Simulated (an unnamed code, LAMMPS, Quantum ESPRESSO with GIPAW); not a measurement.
# What 87Sr and 17O NMR sees in a model aluminosilicate glass

The model is an aluminosilicate glass of 25 atoms, Si3Al4Sr3O15, relaxed by DFT.

```xyz
25
Lattice="7.2064 0.4793 -0.2390 0.4793 7.4168 -0.2983 -0.2390 -0.2983 6.7268" Properties=species:S:1:pos:R:3 pbc="T T T"
Si    4.9056    4.8951    2.9103
Si    5.9040    7.0828    4.8918
Si    2.1335    0.4101    1.2728
Al    0.7143    2.6607    6.1770
Al    6.7084    5.3395    0.3311
Al    2.9586    5.0466    0.3363
Al    4.7573    2.9198    5.2413
Sr    5.8259    1.0771    2.3089
Sr    2.1325    0.4595    4.4511
Sr    1.3269    4.6062    3.3247
O     3.5357    4.9041    2.0303
O     4.8012    6.0710    4.0823
O     3.3334    3.6334    5.8970
O     5.9868    6.5892    6.4502
O     4.6977    1.1436    5.1255
O     3.0302    6.7031   -0.1941
O     0.9895   -0.2076    2.2866
O     6.1262    3.4911    6.2354
O     6.2293    5.2419    2.0042
O     0.9597    2.5801    4.4772
O     7.3005    7.0584    4.0980
O     5.0847    3.4164    3.5649
O     1.2482    4.4682    0.4822
O     1.4740    1.5915    0.3333
O     3.3982    0.8860    2.1759
```

Atoms are numbered through the whole cell, in this order.

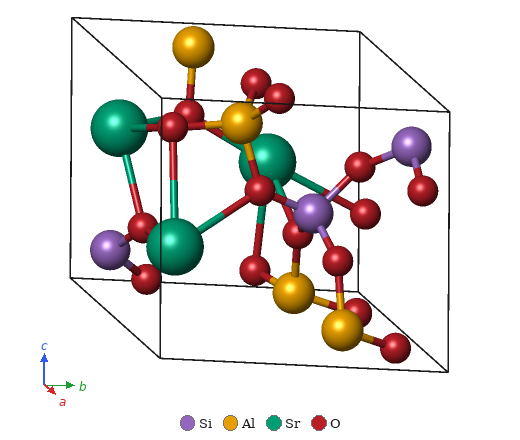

The relaxed model (silicon purple, aluminium orange, strontium teal, oxygen red).

| atom | surroundings | further | mean bond (Å) | bridge angle (°) |
| --- | --- | --- | --- | --- |
| Sr8 | Sr[6] | - | 2.711 | - |
| Sr9 | Sr[8] | - | 2.713 | - |
| Sr10 | Sr[6] | - | 2.633 | - |
| O11 | bridging Al-O-Si | near 1 Sr | 1.712 | 141 |
| O12 | bridging Si-O-Si | near 1 Sr | 1.683 | 136 |
| O13 | bridging Al-O-Al | - | 1.724 | 145 |
| O14 | bridging Al-O-Si | near 1 Sr | 1.684 | 128 |
| O15 | bridging Al-O-Si | near 2 Sr | 1.715 | 151 |
| O16 | bridging Al-O-Si | near 1 Sr | 1.707 | 115 |
| O17 | non-bridging Si-O | near 3 Sr | 1.649 | - |
| O18 | O on 3 (AlAlAl) | - | 1.809 | - |
| O19 | bridging Al-O-Si | near 1 Sr | 1.692 | 140 |
| O20 | non-bridging Al-O | near 2 Sr | 1.719 | - |
| O21 | non-bridging Si-O | near 3 Sr | 1.607 | - |
| O22 | bridging Al-O-Si | near 1 Sr | 1.703 | 128 |
| O23 | O on 3 (AlAlAl) | near 1 Sr | 1.818 | - |
| O24 | bridging Al-O-Si | near 1 Sr | 1.678 | 172 |
| O25 | non-bridging Si-O | near 2 Sr | 1.625 | - |

Estimate the calculated NMR parameters of the sites listed (PBE; shieldings by GIPAW, field gradients by a separate PAW run).

σ_iso holds no macroscopic shape term. C_Q is for 87Sr and 17O.

| atom | σ_iso (ppm) | span (ppm) | C_Q (MHz) | η_Q |
| --- | --- | --- | --- | --- |
| Sr8 | 3007 | 285 | -107.1 | 0.49 |
| Sr9 | 2917 | 161 | 41.2 | 0.34 |
| Sr10 | 2889 | 341 | 79.0 | 0.58 |
| O11 | 183.0 | 63.5 | -4.32 | 0.68 |
| O12 | 173.4 | 45.0 | -5.62 | 0.37 |
| O13 | 213.9 | 75.8 | -2.60 | 0.30 |
| O14 | 197.2 | 72.3 | -3.81 | 0.92 |
| O15 | 204.7 | 56.5 | -4.49 | 0.18 |
| O16 | 186.7 | 31.9 | 3.16 | 0.96 |
| O17 | 94.3 | 72.3 | -2.62 | 0.38 |
| O18 | 205.0 | 52.1 | 2.49 | 0.46 |
| O19 | 187.9 | 44.5 | -4.20 | 0.35 |
| O20 | 39.7 | 241.7 | -1.74 | 0.55 |
| O21 | 114.4 | 55.0 | -2.89 | 0.48 |
| O22 | 188.1 | 56.2 | -3.89 | 0.78 |
| O23 | 202.0 | 37.1 | 2.12 | 0.56 |
| O24 | 203.8 | 64.9 | -4.45 | 0.21 |
| O25 | 118.0 | 117.4 | -2.88 | 0.15 |

Non-bridging oxygens have smaller couplings than bridging ones (mean P_Q 2.6 against 4.3 MHz), as their bonds to the modifiers are more ionic. Al-O-Si bridges have a mean P_Q of 4.3 MHz and Si-O-Si bridges 5.7 MHz, the drop that parts them in ¹⁷O MQMAS. A cell this small, quenched at 20 K/ps, samples local units but gives no reliable shares of them. Strain and the lack of motion tend to raise the couplings of tetrahedral and modifier sites above measured ones. Non-bridging oxygen on aluminium is rare in real glasses unless modifiers are in large excess, and a fast quench makes more of it. In tests on four oxide crystals this set-up gave field gradients 4 to 9 % above those of a second PAW code at oxygen, and 6 % below at Al in corundum. Semilocal functionals place the empty d states of Sr too low, which deshields neighbouring O and F too much. The k mesh (2×2×2, shifted) is coarse and was not converged for this cell.

Wall times in the study that this comes from, which may hold more runs than are used here (PBE, Sr3Al4Si3O15, 25 atoms, k-mesh 2×2×2), on shared hosts:

| program | run | cutoff | hardware | wall time |
| --- | --- | --- | --- | --- |
| unnamed code | SCF and fields at the nuclei | 420 eV | 4 threads of Arm Neoverse V2 | 7.2 s |

Each time is that of one step. Some steps read the files of earlier runs, which need not all be listed here.

[Logs are printed without paths, hosts, clocks, repeated set-up lines and the standing remarks that a program may print on its own settings, such as how far it seeks lower states.]

[Hosts, paths, dates, database ids (printed as entryN), source tags and the programs' standing remarks are cut or masked in the printed files.]

[Where a shifted k mesh is named, it is that of the shielding runs; field gradients and relaxations by the unnamed code can have run on the unshifted mesh.]

[This study's Quantum ESPRESSO runs used a patched development version (8.0dev).]
